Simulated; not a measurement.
# Simulated STM of Co monolayer on Be(0001), started antiferromagnetic, part 2 of 4

Wanted: filled- and empty-state images of Co monolayer on Be(0001), started antiferromagnetic.

Plane-wave DFT, PBE, built-in PAW (the session's first sound run).

So far. Step 2 (Relaxing the slab): The work function of the upper face is 5.14 eV.

In doubt: warnings of the run leave room for a lower electronic state, so energies may not be the lowest and differences between runs may mislead.

**3. Images and spectra**

This step: plane-wave DFT, PBE, built-in PAW; Tersoff-Hamann images.

In the Tersoff-Hamann model the current follows the density of the states between the Fermi level and the bias, at the tip's place. That density is a faint tail, so the mesh is dense, empty bands are added and converged tightly, and narrow windows give the spectrum.

The input, input.yaml:

```yaml
crystal:
  lattice:
    - [4.58, 0.0, 0.0]
    - [1.145, 1.9831981747, 0.0]
    - [0.0, 0.0, 24.17686]
  atoms:
    - { symbol: Be, position: [0.0, 0.0, 0.3515758457] }
    - { symbol: Be, position: [0.5, 0.0, 0.3515758457] }
    - { symbol: Be, position: [0.33333333, 0.66666667, 0.4257879228] }
    - { symbol: Be, position: [0.83333333, 0.66666667, 0.4257879228] }
    - { symbol: Be, position: [-0.0006514928, 0.0006514928, 0.5004263189] }
    - { symbol: Be, position: [0.4993473687, 0.0006526313, 0.5004267311] }
    - { symbol: Be, position: [0.3321469631, 0.6678530369, 0.5756985455] }
    - { symbol: Be, position: [0.8321435128, 0.6678564872, 0.5756972665] }
    - { symbol: Co, position: [-0.0019160448, 0.0019160448, 0.6514329393], spin: 3.0 }
    - { symbol: Co, position: [0.4980840713, 0.0019159287, 0.6514335013], spin: -3.0 }
magnetization:
  spin_polarized: true
kpoints:
  mp_grid: { grid: [18, 30, 1] }
hamiltonian:
  xc: pbe
scf:
  occupations: { method: fermi_dirac, width: 0.05 }
  convergence: { dr2_threshold: 1.0e-09 }
  n_extra_bands: 22
efield:
  axis: 3
  dipole_correction: true
  ramp_position: 0.97
  ramp_width: 0.06
output:
  band_densities:
    - { e_range: [-0.3, 0] }
    - { e_range: [-1.0, 0] }
    - { e_range: [-2.0, 0] }
    - { e_range: [0, 0.3] }
    - { e_range: [0, 1.0] }
    - { e_range: [0, 2.0] }
    - { e_range: [-2.0, -1.8] }
    - { e_range: [-1.8, -1.6] }
    - { e_range: [-1.6, -1.4] }
    - { e_range: [-1.4, -1.2] }
    - { e_range: [-1.2, -1.0] }
    - { e_range: [-1.0, -0.8] }
    - { e_range: [-0.8, -0.6] }
    - { e_range: [-0.6, -0.4] }
    - { e_range: [-0.4, -0.2] }
    - { e_range: [-0.2, 0.0] }
    - { e_range: [0.0, 0.2] }
    - { e_range: [0.2, 0.4] }
    - { e_range: [0.4, 0.6] }
    - { e_range: [0.6, 0.8] }
    - { e_range: [0.8, 1.0] }
    - { e_range: [1.0, 1.2] }
    - { e_range: [1.2, 1.4] }
    - { e_range: [1.4, 1.6] }
    - { e_range: [1.6, 1.8] }
    - { e_range: [1.8, 2.0] }
  band_residual_tolerance: 0.0001
  dos: { projected: true, e_range: [-5, 4] }
  write_potential: true
  write_density: true
  volumetric_format: npy
```

Run with:

```
dft run input.yaml --threads 4 --pin off --max-ram 6144MiB --backend cpu --events-out ev --progress --plain --runs-dir out
```

Numbers of over 12 decimals in the logs are rounded to 6 here.

Output:

```text
Warning: crystal.symmetry: narrowed to the stabiliser of the k-point mesh — unitary ops 2 → 1; excluded 1 operation that carries a point of the 18×30×1 mesh (shift [0, 0, 0]) off the mesh (the run samples exactly the mesh kpoints.mp_grid names, as under crystal.symmetry.detect: false, and its converged state has the mesh's symmetry, not the crystal's; ε∞, the Born charges and the force constants of a linear response (`dielectric:` by the response, `phonons.method: dfpt`) are averaged over those of the crystal's operations that the state keeps within a tolerance, where `mesh_tensors`, `unaveraged_element` or `gamma_mean_max_change_ev_ang2` stands beside them; [rest of the remark cut]
[...]
Crystal: 10 atoms, lattice volume = 219.600 Å³
Basis set: ecut = 420 eV, 4315 PW (Γ)
Bands: 47, of which v1, the nominal top of the filled ones, is band 25 counted from 1 (24 counted from 0)
Symmetry: 1 space group operations
k-points: 272 of 540 (time reversal used)
[...]
Starting moments: Σ|m| = 6 μB on 2 of 10 sites
[...]
SCF iter   1: F=—  HF=-10993.935464 eV  |F-HF|=—  |Δ(HF+E_count)|=         —  Δρ=7.17e-2 (↑7.17e-2 ↓7.17e-2)  dr2=2.08e1  dr2_m=8.45e0  M=-0.000 μB ∫|m|=3.013 μB  β_m=0.30  ethr=3.10e-3  p=0.000 e·Å  D=1.19e-6 V/Å  ΔV_dip=-0.00 eV  dr2_dipole=2.42e0  V_vac-E_F(+/−)=8.51/8.51 eV  ⟨swp⟩=10.6  Hψ=186857  notcnv=0  defer=4340
[...]
SCF iter  19: F=-10991.888421 eV  HF=-10991.888421 eV  |F-HF|=3.24e-10  |Δ(HF+E_count)|=  7.08e-10  Δρ=3.31e-7 (↑1.68e-7 ↓3.31e-7)  dr2=3.54e-10  dr2_m=1.92e-11  M=0.000 μB ∫|m|=0.816 μB  ethr=1.00e-12  p=0.006 e·Å  D=5.04e-3 V/Å  ΔV_dip=-0.12 eV  dr2_dipole=1.71e-11  V_vac-E_F(+/−)=5.14/5.26 eV  ⟨swp⟩=20.6  Hψ=204838  notcnv=0
SCF 1 converged in 19 iterations: F = -10991.888421 eV  dr2 = 3.54e-10
[...]
Following the negative reading down, search 1: the free energy F (with its fill's electron-count term) along its direction. At the converged state itself: F - F(close) = -1.091e-10 eV
  point 1 (+, 4.0e-4 eV away): F - F(close) = +8.877e-6 eV
  point 2 (+, 1.6e-3 eV away): F - F(close) = +3.592e-5 eV
  point 3 (+, 6.4e-3 eV away): F - F(close) = +1.475e-4 eV
  point 4 (-, 4.0e-4 eV away): F - F(close) = +8.758e-6 eV
  point 5 (-, 1.6e-3 eV away): F - F(close) = +3.452e-5 eV
  point 6 (-, 6.4e-3 eV away): F - F(close) = +1.368e-4 eV
The result is that of the SCF whose close was followed: no lower state was reached; 0 iterations were spent on what was left
[...]
SCF iter   1: F=—  HF=-10991.888421 eV  |F-HF|=—  |Δ(HF+E_count)|=         —  Δρ=3.32e-7 (↑1.68e-7 ↓3.32e-7)  dr2=3.53e-10  dr2_m=1.95e-11  M=0.000 μB ∫|m|=0.816 μB  ethr=1.00e-12  p=0.006 e·Å  D=5.04e-3 V/Å  ΔV_dip=-0.12 eV  dr2_dipole=1.71e-11  V_vac-E_F(+/−)=5.14/5.26 eV  ⟨swp⟩=1.0  Hψ=99045  notcnv=0
efield: sawtooth ramp at fractional position 0.9700 (kept from the solve that this one continues, or follows in the run), width 0.0600; the density the first Hamiltonian is built on has a dipole p = 0.006 e·Å; the dipole correction subtracts the counter field D = 5.04e-3 V/Å, which shifts the + side's vacuum level by -0.12 eV against the − side's; the planar-averaged density in the ramp window peaks in size at 3.4e-6 e/Å³
[...]
SCF iter   2: F=—  HF=-10991.888421 eV  |F-HF|=—  |Δ(HF+E_count)|=   1.15e-8  Δρ=5.29e-6 (↑3.87e-6 ↓5.29e-6)  dr2=6.46e-7  dr2_m=1.87e-9  M=-0.000 μB ∫|m|=0.816 μB  β_m=0.30  ethr=1.00e-12  p=0.006 e·Å  D=5.05e-3 V/Å  ΔV_dip=-0.12 eV  dr2_dipole=2.50e-7  V_vac-E_F(+/−)=5.14/5.26 eV  ⟨swp⟩=5.0  Hψ=60623  notcnv=0
[...]
SCF iter   6: F=-10991.888421 eV  HF=-10991.888421 eV  |F-HF|=3.37e-9  |Δ(HF+E_count)|=   1.35e-8  Δρ=3.28e-7 (↑3.28e-7 ↓2.02e-7)  dr2=4.68e-10  dr2_m=2.17e-11  M=-0.000 μB ∫|m|=0.816 μB  ethr=1.00e-12  p=0.006 e·Å  D=5.04e-3 V/Å  ΔV_dip=-0.12 eV  dr2_dipole=5.24e-12  V_vac-E_F(+/−)=5.14/5.26 eV  ⟨swp⟩=1.1  Hψ=48682  notcnv=0
SCF 2 converged in 6 iterations: F = -10991.888421 eV  dr2 = 4.68e-10
[...]
WARN: the run takes no state from an SCF along what the orbitals of the run's state read of its open shells (or to have them read: on a GPU, or by another smearing), with the run's symmetry operations kept: the memory left no room for the minimisation of its SCF, so that no field was tried
[...]
WARN: an SCF from ferromagnetic starting moments (0.00, 0.00, 0.00, 0.00, 0.00, 0.00, 0.00, 0.00, -3.00, -3.00 Bohr magnetons, atom by atom) was not made, by what the run has read of turns of its moments that order reads lower: the deck asks for what bars it, or types moments that do (magnetization.spin_polarized, in the input reference, names some of the keys), or the run goes by scf.lower_state_search: light, the default, which as a rule tries one only behind a close that has lost an order of both signs, or on which an open d or half-filled 4f shell of a PAW file has lost a moment that was set nearer to Hund's than to what is left; [rest of the remark cut]
[...]
SCF converged after 19 iterations
Magnetization: 0.0000 μB (25.0000 up, 25.0000 down)
Absolute magnetization: 0.8160 μB (∫|ρ↑−ρ↓|, with the PAW one-centre terms)
[...]
Per-site moments (μB) at R_I (Å): [(0.000492808, 0.919351), (-0.000492802, 0.919351), (0.000409246, 0.919351), (-0.000409265, 0.919351), (0.00286178, 0.922463), (-0.00286188, 0.922466), (0.00374743, 0.927370), (-0.00374753, 0.927354), (0.370559, 0.931280), (-0.370545, 0.931273)]
Free energy (F): -10991.888421 eV
[...]
Internal energy: -10991.843795 eV  (E = F + TS)
E sigma→0 (E₀):  -10991.866108 eV
Entropy (-TS):   -0.044626 eV (-4.463 meV/atom)
Fermi energy:    0.961315 eV
Dipole field:    D = 0.005050 V/Å  (p = 0.006129 e·Å, saw-weighted, corrected)
Work function:   Φ+ = 5.1394 eV   Φ− = 5.2615 eV
[...]
--- Band table (eV; the first three rows and the last of 544) ---
  k-point 0 ↑: bands = [... 21 lower, -0.8001, -0.1527, 0.3469, 0.7420, 1.1114, 1.2105, 1.9639, 2.1625, ... 18 higher]
  k-point 1 ↑: bands = [... 21 lower, -0.7774, -0.1917, 0.3414, 0.7341, 1.1144, 1.2311, 1.6422, 2.4495, ... 18 higher]
  k-point 2 ↑: bands = [... 21 lower, -0.7018, -0.2918, 0.3075, 0.6792, 1.1036, 1.2481, 1.3377, 2.7543, ... 18 higher]
  k-point 271 ↓: bands = [... 21 lower, -0.1595, 0.3537, 0.4666, 1.9117, 2.0005, 3.4353, 3.4446, 4.0493, ... 18 higher]
--- Band densities, each state counted as filled ---
  window                                       electrons  max residual (eV)  cut levels
  e_range: [-0.3, 0]                 0.696296 + 0.696296             3.3e-6           0
  e_range: [-1, 0]                   2.831481 + 2.831481             3.7e-6           0
  e_range: [-2, 0]                   6.350000 + 6.350000             3.7e-6           0
  e_range: [0, 0.3]                  1.005556 + 1.005556             9.5e-6           0
  e_range: [0, 1]                    2.212963 + 2.212963             4.8e-5           0
  e_range: [0, 2]                    3.157407 + 3.157407             4.9e-5           0
  e_range: [-2, -1.8]                0.751852 + 0.751852             3.5e-6           0
  e_range: [-1.8, -1.6]              0.861111 + 0.861111             3.6e-6           0
  e_range: [-1.6, -1.4]              0.674074 + 0.674074             3.3e-6           0
  e_range: [-1.4, -1.2]              0.679630 + 0.679630             3.4e-6           0
  e_range: [-1.2, -1]                0.551852 + 0.551852             2.4e-6           0
  e_range: [-1, -0.8]                0.500000 + 0.500000             3.0e-6           0
  e_range: [-0.8, -0.6]              0.698148 + 0.698148             3.7e-6           0
  e_range: [-0.6, -0.4]              0.614815 + 0.614815             3.1e-6           0
  e_range: [-0.4, -0.2]              0.542593 + 0.542593             3.4e-6           0
  e_range: [-0.2, 0]                 0.475926 + 0.475926             3.3e-6           0
  e_range: [0, 0.2]                  0.674074 + 0.674074             9.5e-6           0
  e_range: [0.2, 0.4]                0.598148 + 0.598148             9.2e-6           0
  e_range: [0.4, 0.6]                0.351852 + 0.351852             4.8e-5           0
  e_range: [0.6, 0.8]                0.329630 + 0.329630             4.7e-5           0
  e_range: [0.8, 1]                  0.259259 + 0.259259             4.8e-5           0
  e_range: [1, 1.2]                  0.212963 + 0.212963             4.5e-5           0
  e_range: [1.2, 1.4]                0.172222 + 0.172222             4.9e-5           0
  e_range: [1.4, 1.6]                0.188889 + 0.188889             4.8e-5           0
  e_range: [1.6, 1.8]                0.192593 + 0.192593             3.8e-5           0
  e_range: [1.8, 2]                  0.177778 + 0.177778             3.1e-5           0
```

Elapsed: 9.5 min, on 4 threads of AMD EPYC 9R14 (Zen 4), shared host; peak memory 5.4 GiB.

Numbers from this step:

```
energy at zero smearing        : -10991.8661 eV
work function, upper face      : 5.139 eV
work function, lower face      : 5.262 eV
dipole along the normal        : 0.006129 e·Å
decay constant at -0.3 V       : 1.405 Å⁻¹
decay constant at -1 V         : 1.317 Å⁻¹
decay constant at -2 V         : 1.329 Å⁻¹
decay constant at +0.3 V       : 1.224 Å⁻¹
decay constant at +1 V         : 1.103 Å⁻¹
decay constant at +2 V         : 1.111 Å⁻¹
step between the vacuum levels : -0.1221 eV
```

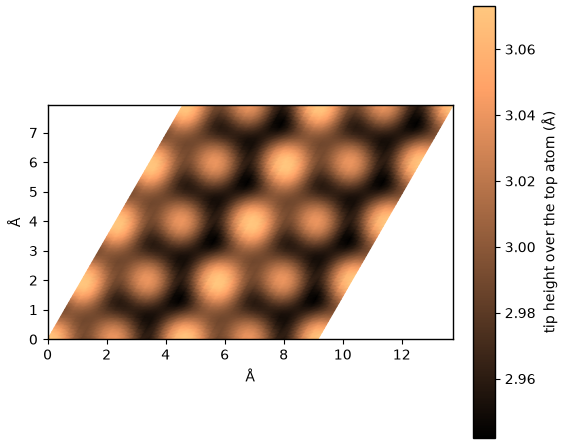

Tip height over the top atom over a1 and a2. Constant current at the density 3.658e-05 e/Å^3, sample bias +0.3 V, tip polarisation 0.4 along the up spin. The cell is repeated, with its origin at the lower left corner.

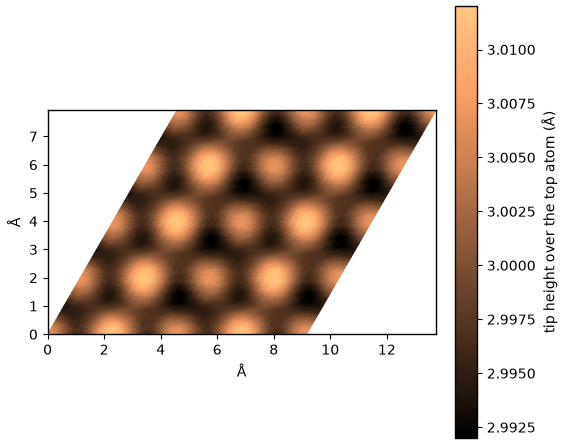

Tip height over the top atom over a1 and a2. Constant current at the density 1.169e-03 e/Å^3, sample bias +2 V, tip polarisation 0.4 along the up spin. The cell is repeated, with its origin at the lower left corner.

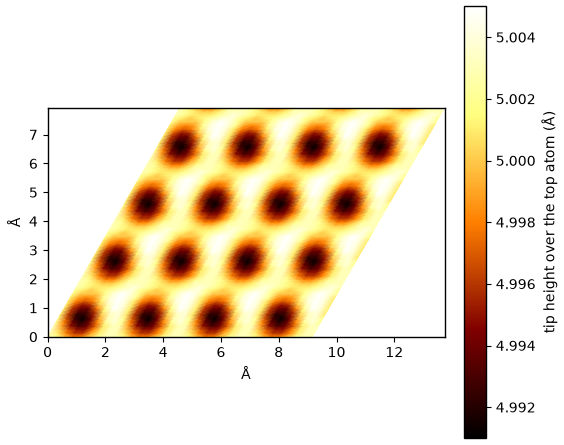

Tip height over the top atom over a1 and a2. Constant current at the density 4.671e-08 e/Å^3, sample bias -0.3 V. The cell is repeated, with its origin at the lower left corner.

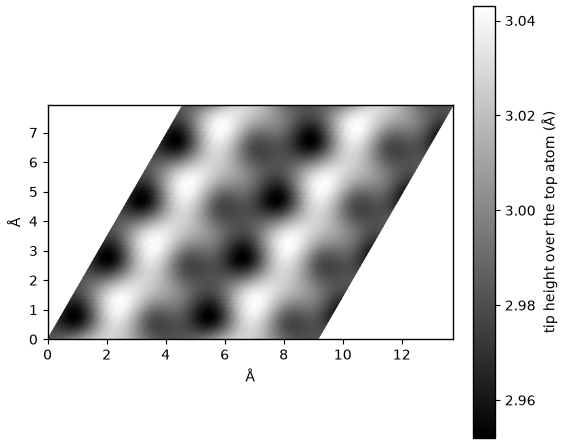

Tip height over the top atom over a1 and a2. Constant current at the density 7.940e-05 e/Å^3, sample bias -1 V, tip polarisation 0.4 along the up spin. The cell is repeated, with its origin at the lower left corner.

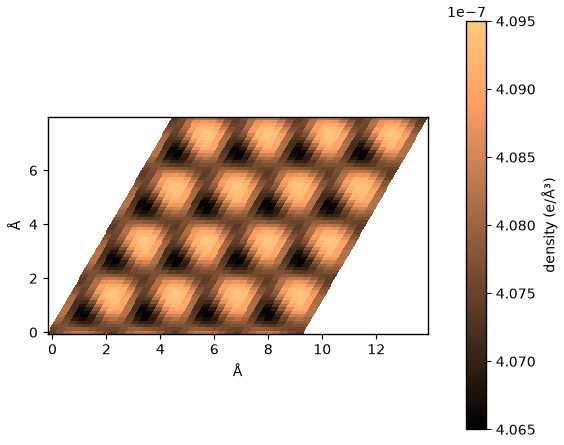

Density over a1 and a2. Constant height 5 Å over the top atom, sample bias -1 V. The cell is repeated, with its origin at the lower left corner.

Local density of states 4 A over the top atom against energy, zero at the Fermi level; values in e/(Å³ eV):

```tsv
energy (eV)	mean over the cell	over the first top atom	over the second top atom	over Co (atom 9)	over Be (atom 7)
-1.90	2.0e-5	2.0e-5	2.0e-5	2.0e-5	2.0e-5
-1.70	4.7e-5	4.7e-5	4.7e-5	4.7e-5	4.7e-5
-1.50	5.1e-5	5.1e-5	5.1e-5	5.1e-5	5.1e-5
-1.30	6.7e-5	6.7e-5	6.7e-5	6.7e-5	6.7e-5
-1.10	4.4e-5	4.4e-5	4.4e-5	4.4e-5	4.4e-5
-0.90	7.7e-6	7.6e-6	7.6e-6	7.6e-6	7.8e-6
-0.70	1.3e-5	1.3e-5	1.3e-5	1.3e-5	1.3e-5
-0.50	2.7e-6	2.7e-6	2.7e-6	2.7e-6	2.8e-6
-0.30	2.4e-6	2.5e-6	2.5e-6	2.5e-6	2.6e-6
-0.10	2.4e-6	2.5e-6	2.5e-6	2.5e-6	2.4e-6
0.10	4.8e-6	5.2e-6	5.2e-6	5.2e-6	4.6e-6
0.30	2.6e-5	2.6e-5	2.6e-5	2.6e-5	2.6e-5
0.50	5.0e-5	5.0e-5	5.0e-5	5.0e-5	5.0e-5
0.70	7.6e-5	7.6e-5	7.6e-5	7.6e-5	7.6e-5
0.90	7.8e-5	7.8e-5	7.8e-5	7.8e-5	7.8e-5
1.10	1.1e-4	1.1e-4	1.1e-4	1.1e-4	1.1e-4
1.30	7.3e-5	7.3e-5	7.3e-5	7.3e-5	7.3e-5
1.50	9.8e-5	9.8e-5	9.8e-5	9.8e-5	9.8e-5
1.70	8.5e-5	8.5e-5	8.5e-5	8.5e-5	8.5e-5
1.90	6.8e-5	6.8e-5	6.8e-5	6.8e-5	6.8e-5
```

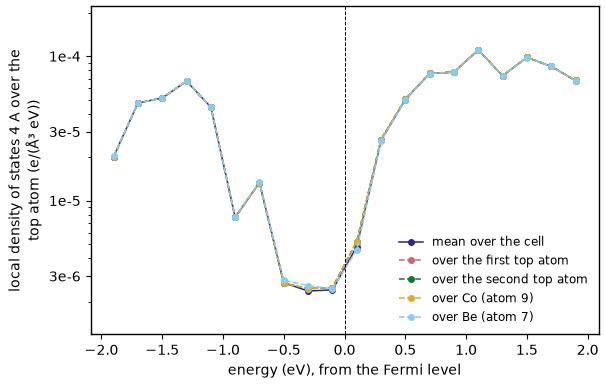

Local density of states 4 A over the top atom, plotted against energy.

The spin polarisation of the vacuum states at 4 A by energy, zero at the Fermi level:

```tsv
energy (eV)	mean over the cell	over the first top atom	over the second top atom	over Co (atom 9)	over Be (atom 7)
-1.90	-9.0e-6	0.133	-0.133	0.133	-0.0647
-1.70	-5.8e-6	0.0406	-0.0406	0.0406	-0.0232
-1.50	-1.4e-5	0.00610	-0.00612	0.00610	-0.00219
-1.30	3.8e-6	-0.00516	0.00516	-0.00516	8.8e-4
-1.10	-4.3e-6	-0.00546	0.00545	-0.00546	-0.00519
-0.90	9.2e-6	-0.112	0.112	-0.112	0.117
-0.70	2.1e-5	-0.0757	0.0757	-0.0757	0.0568
-0.50	9.0e-5	-0.0304	0.0306	-0.0304	0.109
-0.30	1.8e-4	-0.226	0.227	-0.226	0.366
-0.10	7.3e-6	-0.172	0.172	-0.172	0.0347
0.10	-6.2e-5	0.0720	-0.0722	0.0720	0.0386
0.30	-6.7e-6	0.0477	-0.0478	0.0477	0.00131
0.50	2.9e-6	-0.0267	0.0267	-0.0267	0.00499
0.70	1.3e-6	-0.0144	0.0144	-0.0144	0.00298
0.90	2.3e-6	-0.0112	0.0112	-0.0112	0.00424
1.10	-2.2e-7	-0.0111	0.0111	-0.0111	0.00450
1.30	-5.1e-7	-0.00932	0.00932	-0.00932	0.00449
1.50	-8.4e-7	-0.0137	0.0137	-0.0137	0.00753
1.70	-3.9e-7	-0.0194	0.0194	-0.0194	0.0121
1.90	-9.6e-8	-0.0119	0.0119	-0.0119	0.00916
```

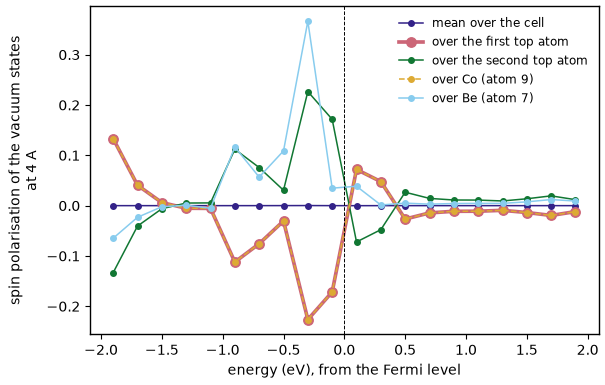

Spin polarisation of the vacuum states at 4 A against energy.

States from -1 to 0 eV. Planar mean of the window's density against height over the top atom:

```tsv
height over the top atom (Å)	planar mean of the window's density (e/Å³)
1.50	0.00528
1.75	0.00255
2.00	0.00122
2.25	6.0e-4
2.50	3.0e-4
2.75	1.5e-4
3.00	7.9e-5
3.25	4.1e-5
3.50	2.1e-5
3.75	1.1e-5
4.00	5.7e-6
4.25	2.9e-6
4.50	1.5e-6
4.75	7.9e-7
5.00	4.1e-7
5.25	2.1e-7
5.50	1.1e-7
5.75	5.7e-8
6.00	3.0e-8
6.25	1.5e-8
6.50	8.1e-9
6.75	4.2e-9
```

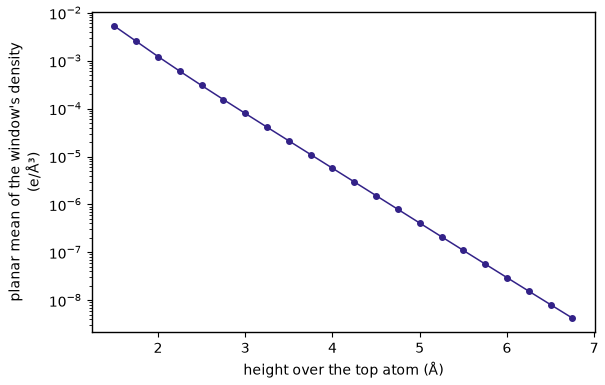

Planar mean of the window's density, plotted against height over the top atom.

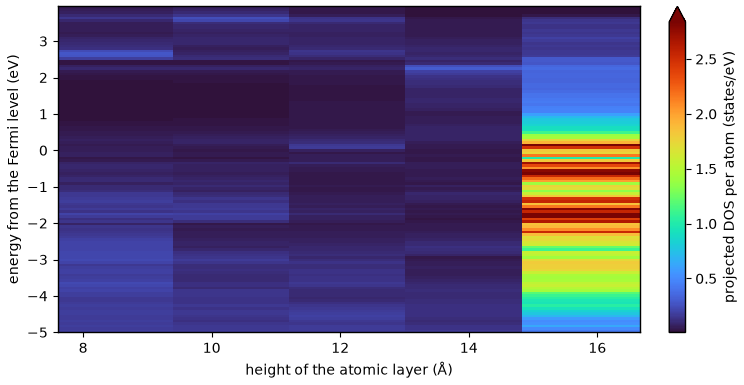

Projected DOS per atom over height of the atomic layer and energy from the Fermi level. Layers: Be2 Be2 Be2 Be2 Co2 from below.

Site moment by atom:

```tsv
atom	site moment (μB)
Be1	0.000
Be2	0.000
Be3	0.000
Be4	0.000
Be5	0.003
Be6	-0.003
Be7	0.004
Be8	-0.004
Co9	0.371
Co10	-0.371
```

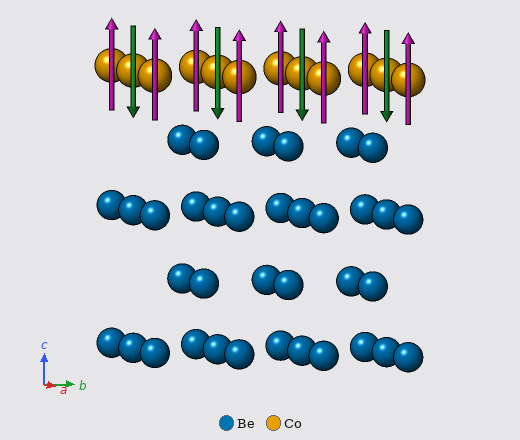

Site moment as arrows, the longest 0.371 μB. Up and down stand for the sign. Arrows give size and sign along the axis of quantisation, drawn up and down the page. The two directions have two colours. 1×3×1 cells are drawn. Some periodic images of atoms are drawn too.

[end of part 2 of 4]

[Logs are printed without paths, hosts, clocks, repeated set-up lines and the standing remarks that a program may print on its own settings, such as how far it seeks lower states.]

[Hosts, paths, dates, database ids (printed as entryN), source tags and the programs' standing remarks are cut or masked in the printed files.]
